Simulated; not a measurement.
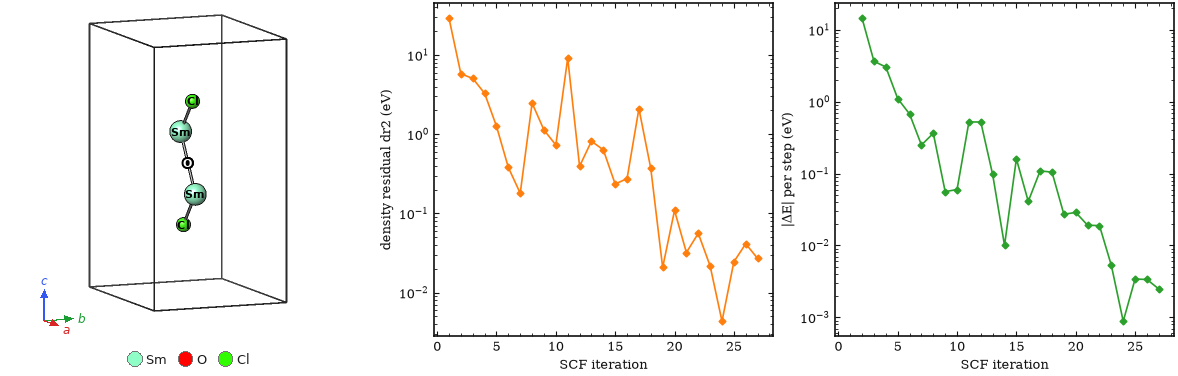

Beside the plot: the structure.

The plot shows the SCF iterations of a calculation: density residual dr2, step-to-step change of the Harris–Foulkes energy.

Program: an electronic-structure code.

```
crystal:
  lattice:
    - [10.9, 0.0, 0.0]
    - [0.0, 9.24, 0.0]
    - [0.0, 0.0, 17.21]
  atoms:
    - { symbol: Sm, position: [0.41284404, 0.48701299, 0.6118222], spin: 6.0, spin_axis: [0.0, 0.0, 1.0] }
    - { symbol: Sm, position: [0.5870156, 0.51287554, 0.38842301], spin: 6.0, spin_axis: [0.0, 0.0, 1.0] }
    - { symbol: O, position: [0.49993028, 0.49994481, 0.5001226] }
    - { symbol: Cl, position: [0.55346422, 0.50789394, 0.73876932] }
    - { symbol: Cl, position: [0.44639633, 0.49199459, 0.26147589] }
basis:
  ecutwfc: 420
  ecutrho_ratio: 4
kpoints:
  mp_grid: { grid: [1, 1, 1] }
hamiltonian:
  xc: pbe
scf:
  occupations: { method: gaussian, width: 0.01 }
output:
  forces: true
  eigenvalues: true
  populations: true
  hubbard: { sites: [{ species: Sm, l: f }] }
  write_density: true
  write_potential: true
  elf: true
  volumetric_format: npy
magnetization:
  noncollinear: true
  spin_orbit: true
```

Launched with:
```bash
dft run input.yaml --threads 2 --pin off --max-ram 5120MiB --backend cpu --events-out ev --progress --plain --runs-dir out
```

**How did this run end?**

It was still iterating, at step 27, when the time limit ended it. The residual wanders between about 4 × 10⁻³ and 0.4 over the last 10 steps, with no lasting fall. The program keeps the magnetisation out of the quasi-Newton mixer until iteration 16 and then restarts the mixer with it. From the first spectrum the program read the system as an insulator and chose the Resta preconditioner.

Timing: the run behind this (5 atoms in its input) was stopped at its time limit after 3.2 min of wall time on 2 threads of Intel Xeon at 2.5 GHz (Skylake/Cascade Lake), with a peak memory of 3 GiB. The host was shared, and the program was a development build.
